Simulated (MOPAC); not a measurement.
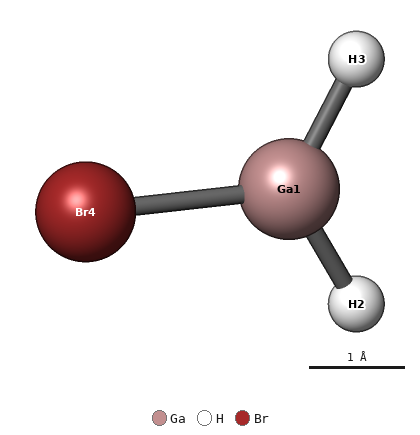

Fig. 1: The structure (ball-and-stick view, seen at a tilt; atoms are numbered from 1 in the order of the input). Sticks mark near contacts.

# Property calculation, with input and output: GaH2Br

GaH2Br, SMILES [H][Ga]([H])[Br], computed with AM1, closed shell, COSMO solvent dmf (MOPAC 23.2.5).

The geometry comes from this level: GFN2-xTB.

The input (run.mop):
```
SUPER 1SCF EPS=37.2 SINGLET LOCALIZE AM1 AUX(PRECISION=6) THREADS=1
AM1 properties

Ga
H 1 r2
H 1 r3 2 a3
Br 1 r4 3 a4 2 d4

r2 1.555003
r3 1.554941
a3 122.405110
r4 2.264305
a4 118.802010
d4 179.959970
```

Run on 1 thread of Arm Neoverse N1, 98 GiB of memory available, shared host.

Launch command:
```bash
mopac run.mop
```

Output:
```
MOPAC v23.2.5
AM1 CALCULATION RESULTS

 *  AM1        - The AM1 Hamiltonian to be used
 *  SINGLET    - SPIN STATE DEFINED AS A SINGLET
 *  EPS=37.2   - USE COSMO IMPLICIT SOLVATION MODEL
 *  1SCF       - DO 1 SCF AND THEN STOP
 *  THREADS=1  - MULTI-THREADING NOT USED
 *  AUX        - OUTPUT AUXILIARY INFORMATION
 *  SUPER      - PRINT SUPERDELOCALIZABILITIES
 *  LOCALIZE   - LOCALIZED ORBITALS TO BE PRINTED
SUPER 1SCF EPS=37.2 SINGLET LOCALIZE AM1 AUX(PRECISION=6) THREADS=1 SYMMETRY
 AM1 properties

  ATOM    CHEMICAL      BOND LENGTH      BOND ANGLE     TWIST ANGLE
 NUMBER    SYMBOL       (ANGSTROMS)      (DEGREES)       (DEGREES)
   (I)                     NA:I           NB:NA:I       NC:NB:NA:I       NA    NB    NC
     1      Ga          0.00000000       0.0000000       0.0000000        0     0     0
     2       H          1.55500300  *    0.0000000       0.0000000        1     0     0
     3       H          1.55494100  *  122.4051100  *    0.0000000        1     2     0
     4      Br          2.26430500  *  118.8020100  *  179.9599700  *     1     3     2

          CARTESIAN COORDINATES

    NO.       ATOM           X           Y           Z

     1        Ga          0.0000      0.0000      0.0000
     2         H          1.5550      0.0000      0.0000
     3         H         -0.8333      1.3128      0.0000
     4        Br         -1.0906     -1.9844      0.0014

           Empirical Formula: H2 Ga Br  =     4 atoms

      MOLECULAR POINT GROUP   :   C2v

 SINGLET STATE CALCULATION

      RHF CALCULATION, NO. OF DOUBLY OCCUPIED LEVELS = 6

 -------------------------------------------------------------------------------
 SUPER 1SCF EPS=37.2 SINGLET LOCALIZE AM1 AUX(PRECISION=6) THREADS=1 SYMMETRY
 AM1 properties

     1SCF WAS SPECIFIED, SO BFGS WAS NOT USED
     SCF FIELD WAS ACHIEVED

                              AM1 CALCULATION

          FINAL HEAT OF FORMATION =         -8.09413 KCAL/MOL =     -33.86585 KJ/MOL
          VAN DER WAALS AREA      =         94.81 SQUARE ANGSTROMS

          DIELECTRIC ENERGY       =         -0.46416 EV
          COSMO AREA              =         94.81 SQUARE ANGSTROMS
          COSMO VOLUME            =         78.50 CUBIC ANGSTROMS

          IONIZATION POTENTIAL    =         10.716798 EV
          HOMO LUMO ENERGIES (EV) =        -10.717 -1.267
          NO. OF FILLED LEVELS    =          6
          MOLECULAR WEIGHT        =        151.6548         POINT GROUP:  C2v

          MOLECULAR DIMENSIONS (Angstroms)

            Atom       Atom       Distance
           Br     4    H     3     3.30719
            H     2   Br     4     2.48319
           Ga     1    H     3     0.00034

          SCF CALCULATIONS        =          2

          WALL-CLOCK TIME         =      0.008 SECONDS
          COMPUTATION TIME        =      0.010 SECONDS

  ATOM    CHEMICAL      BOND LENGTH      BOND ANGLE     TWIST ANGLE
 NUMBER    SYMBOL       (ANGSTROMS)      (DEGREES)       (DEGREES)
   (I)                     NA:I           NB:NA:I       NC:NB:NA:I       NA    NB    NC
     1      Ga          0.00000000       0.0000000       0.0000000        0     0     0
     2       H          1.55500300  *    0.0000000       0.0000000        1     0     0
     3       H          1.55494100  *  122.4051100  *    0.0000000        1     2     0
     4      Br          2.26430500  *  118.8020100  *  179.9599700  *     1     3     2

                             CARTESIAN COORDINATES

   1   Ga        0.000000000     0.000000000     0.000000000
   2    H        1.555003000     0.000000000     0.000000000
   3    H       -0.833296140     1.312805795     0.000000000
   4   Br       -1.090590261    -1.984360878     0.001386263

           Empirical Formula: H2 Ga Br  =     4 atoms

      MOLECULAR POINT GROUP   :   C2v

                  EIGENVALUES
 -30.60352 -14.72772 -13.23019 -11.39097 -11.16837 -10.71680  -1.26718  -0.67906
   0.29914   0.65249

           SUPERDELOCALIZABILITIES

 Mulliken electronegativity:        5.991989
 Parr & Pople absolute hardness:    4.724809
 Schuurmann MO shift alpha:        -5.991989

 Ehomo:                           -10.716798
 Elumo:                            -1.267179

  a   n        Dn(r)        De(r)   q(r) - Z(r)

 Ga   1    -0.961228    -0.368830    -2.669578
 Br   4    -0.131456    -1.068603    -7.318656

 Total:    -1.092684    -1.437433

  a   n        piS(r)

 Ga   1    -0.221338
 Br   4    -0.106494

 Total:    -0.327832

  a   n       homo-1         homo         lumo       lumo+1

 Ga   1    18.727320     4.824545    89.588804    56.537851
 Br   4    35.320711    84.663692    10.409763    21.137396

              NET ATOMIC CHARGES AND DIPOLE CONTRIBUTIONS

  ATOM NO.   TYPE          CHARGE      No. of ELECS.   s-Pop       p-Pop
    1         Ga           0.330410        2.6696     0.28722     2.38237
    2          H          -0.007151        1.0072     1.00715
    3          H          -0.004583        1.0046     1.00458
    4         Br          -0.318676        7.3187     1.95583     5.36285
 DIPOLE           X         Y         Z       TOTAL
 POINT-CHG.     1.634     3.009    -0.002     3.424
 HYBRID         0.136     0.246     0.000     0.281
 SUM            1.770     3.255    -0.002     3.705

          ATOMIC ORBITAL ELECTRON POPULATIONS

     Atom    s        px        py        pz
    1 Ga   0.28722   1.14560   1.02859   0.20818
    2  H   1.00715
    3  H   1.00458
    4 Br   1.95583   1.88566   1.68537   1.79182

          NUMBER OF ITERATIONS =   5
          LOCALIZATION VALUE =   4.420441772

 NUMBER OF CENTERS  LMO ENERGY     COMPOSITION OF ORBITALS
                                   (AS PERCENT OF THE LMO)

  1    1.0026        -27.57976   BR 4 99.87
  2    1.5584        -14.97150   BR 4 77.86   GA 1 18.69   H  3  1.73   H  2  1.73
  3    2.0084        -13.30753   GA 1 51.94   H  3 47.77
  4    2.0091        -13.30390   GA 1 51.79   H  2 47.91
  5    1.2293        -11.39099   BR 4 89.59   GA 1 10.41
  6    1.0285        -11.28387   BR 4 98.60

                     LOCALIZED ORBITALS

    ROOT NO.    1           2           3           4           5           6

           -27.57976   -14.97150   -13.30753   -13.30390   -11.39099   -11.28387

  S Ga   1  -0.02770     0.22532     0.21442     0.21472    -0.00039     0.00017
 PX Ga   1  -0.00521    -0.17812    -0.27566     0.67873     0.00036     0.06620
 PY Ga   1  -0.00943    -0.32308     0.63040     0.10536     0.00074    -0.03632
 PZ Ga   1   0.00000     0.00130    -0.00076    -0.00006     0.32263    -0.00001

  S  H   2   0.01475     0.13135     0.05360     0.69217    -0.00030    -0.06435

  S  H   3   0.01476     0.13159     0.69114     0.05419    -0.00004     0.06448

  S Br   4   0.95295     0.26417     0.00230     0.00240    -0.00093    -0.00006
 PX Br   4  -0.14472     0.40499     0.00437     0.00442    -0.00076     0.87053
 PY Br   4  -0.26386     0.73807     0.00798     0.00824    -0.00122    -0.47767
 PZ Br   4   0.00048     0.00155     0.00002     0.00001     0.94652     0.00008

          BONDING CONTRIBUTION OF EACH M.O.

  0.0088  1.2750  1.8806  1.8811  0.7460  0.0809 -0.7461 -1.9904 -2.1928 -0.9429

 *                    *
 * JOB ENDED NORMALLY *
 *                    *

 TOTAL JOB TIME:             0.01 SECONDS

 == MOPAC DONE ==
```

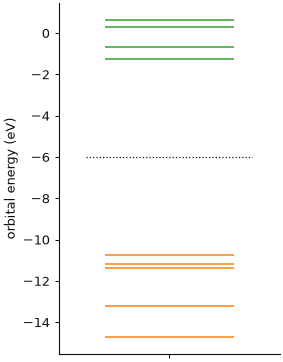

Fig. 2: Orbital energies near the frontier; the dotted line parts filled from empty levels, and levels within 0.02 eV of each other stand side by side. Highest filled −10.72 eV, lowest empty −1.27 eV, 9.45 eV apart.

Results in brief:

```json
{"quantity": "outcome", "value": "converged"}
{"quantity": "heat of formation", "value": "−8.09 kcal/mol"}
{"quantity": "basis functions", "value": "10"}
{"quantity": "HOMO", "value": "−10.72 eV"}
{"quantity": "LUMO", "value": "−1.27 eV"}
{"quantity": "dipole moment", "value": "3.71 D"}
{"quantity": "peak memory", "value": "0.072 GiB"}
```

MOPAC's energies along a path are heats of formation.
